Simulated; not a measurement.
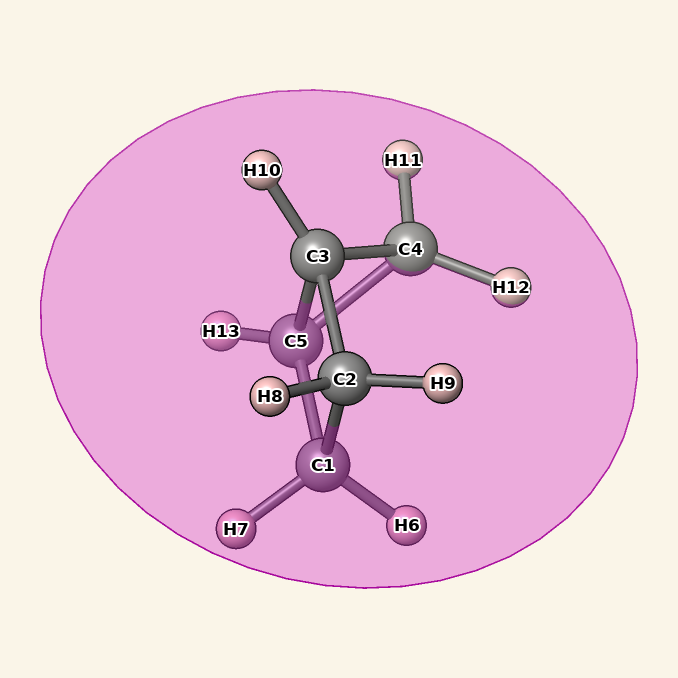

A disc through the centre of mass is drawn in. Distant atoms are faded towards the background colour. The computed structure is the end point of a PBE-D4/def2-SVP optimisation. No frequency run is at hand to confirm it as a minimum.

> Is the plane of the disc a mirror plane of the structure?

Yes. The reflection leaves C4, H11, H12 in place and moves C1 ↔ C2; C3 ↔ C5; H6 ↔ H9; H7 ↔ H8; H10 ↔ H13. The point group is Cs.

Cost: the run behind this (13 atoms in its input) took 7 s on 4 threads of Arm Neoverse V1. The host was shared with other jobs. The program was a development build.
